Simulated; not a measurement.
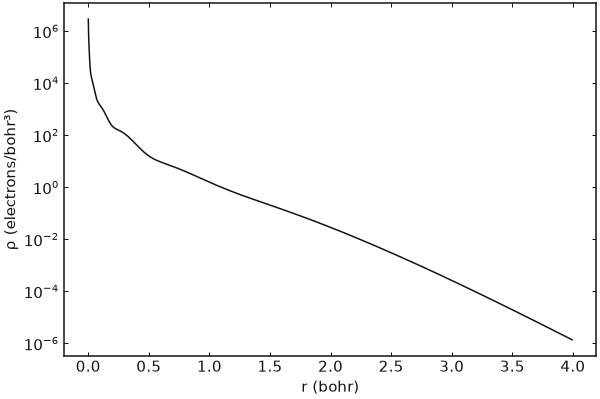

System: the Np¹⁰⁺ ion, configuration [Xe] 4f14 5d10 5f1 6s2 6p2 (high spin). Level of theory: scalar-relativistic Kohn-Sham, BLYP, spin-polarised, spherical densities, point nucleus. Computed with the in-house radial solver.

The plot shows the electron density ρ(r) on a logarithmic scale.

Q: What does the plot show?

Answer: The density falls from 2.9×10⁶ electrons/bohr³ at the inner end (r = 0.00054 bohr) to 0.001 at r = 2.73 bohr, a common measure of the size of an atom or ion. The steps in the slope mark the shells; the radial density has its minima at 0.017, 0.074 and 0.21 bohr.

Time and hardware: the run behind this took 0.45 s of wall time on one thread (processor not recorded).
